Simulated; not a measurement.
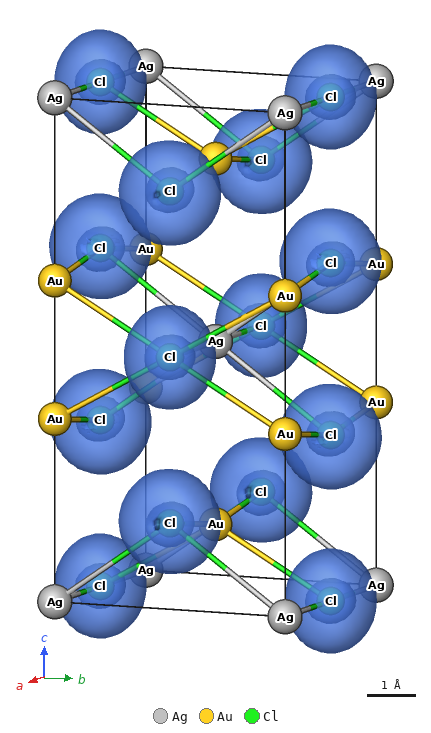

AgAu2Cl3. Isosurface of the electron localisation function at 0.8 (blue), seen slightly off an axis. Only the valence region is drawn (cores and ρ < 0.01 e/Å³ removed). Sticks mark near contacts.

Space group Immm; a cell that goes back to a database of computed crystals (as listed there, or changed since), not necessarily the ambient phase; started from the NaPr2Se3-71 prototype, which need not be the ambient phase.

The calculation used an electronic-structure code, DFT, r2SCAN+rVV10, plane waves, PAW.

```yaml
crystal:
  lattice:
    - [0.00000, -4.79212, 0.00000]
    - [5.24819, 0.00000, 0.00000]
    - [0.00000, 0.00000, 10.66139]
  atoms:
    - { symbol: Ag, position: [0.00000, 0.00000, 0.00000] }
    - { symbol: Ag, position: [0.50000, 0.50000, 0.50000] }
    - { symbol: Au, position: [0.50000, 0.50000, 0.13727] }
    - { symbol: Au, position: [0.00000, 0.00000, 0.63727] }
    - { symbol: Au, position: [0.00000, 0.00000, 0.36273] }
    - { symbol: Au, position: [0.50000, 0.50000, 0.86273] }
    - { symbol: Cl, position: [0.50000, 0.00000, 0.00000] }
    - { symbol: Cl, position: [0.00000, 0.50000, 0.50000] }
    - { symbol: Cl, position: [0.50000, 0.00000, 0.67073] }
    - { symbol: Cl, position: [0.00000, 0.50000, 0.17073] }
    - { symbol: Cl, position: [0.50000, 0.00000, 0.32927] }
    - { symbol: Cl, position: [0.00000, 0.50000, 0.82927] }
```

> Where are the electrons localised?

The ELF exceeds this value in six regions wrapped around Cl (the valence shell of each), counted in one cell of 12 atoms. Any copies at cell faces, edges or corners count once. Profiles from the grid: Ag–Cl (2.40 Å): the ELF peaks at about 0.85 in the valence shell of Cl, 0.7 Å from its nucleus, and is about 0.20 at the midpoint (no localised pair shows between them). Au–Cl (2.42 Å): the ELF peaks at about 0.80 in the valence shell of Cl, 0.7 Å from its nucleus, and drops to about 0.20 between the two atoms.

Time and hardware: the r2SCAN+rVV10 single point behind this (6 atoms in its input) took 42 s (wall time) on 2 threads of AMD EPYC 7R13 (Zen 3), with a peak memory of 1.6 GiB. The command was `dft run input.yaml --threads 2 --pin off --max-ram 29491MiB --backend cpu --events-out ev --progress --plain --runs-dir out`. The host was shared, so the time is rough. The program was a development build.
